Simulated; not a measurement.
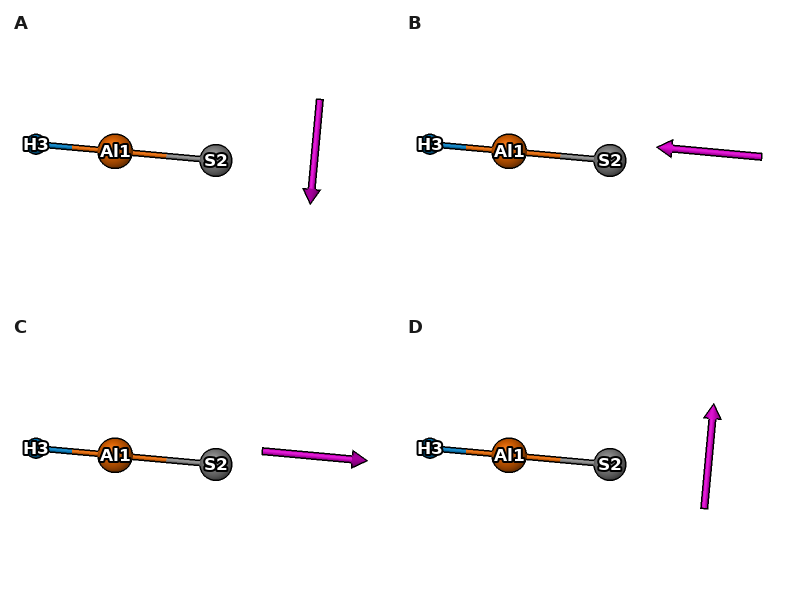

The same molecule four times, each with an arrow. The computed structure is the end point of a PBE0-D4/def2-TZVP optimisation. Level of theory: RKS PBE0-D4/def2-TZVP.

> Which arrow points along the dipole moment, from the negative to the positive end?

B. The dipole moment is 3.92 D; it points from the side of S2 to the side of H3 (the outermost atoms at the two ends).

Time and hardware: the PBE0-D4/def2-TZVP vibrational analysis behind this (3 atoms in its input) needed 6 s of wall time on 2 threads (processor not recorded). The program was a development build.
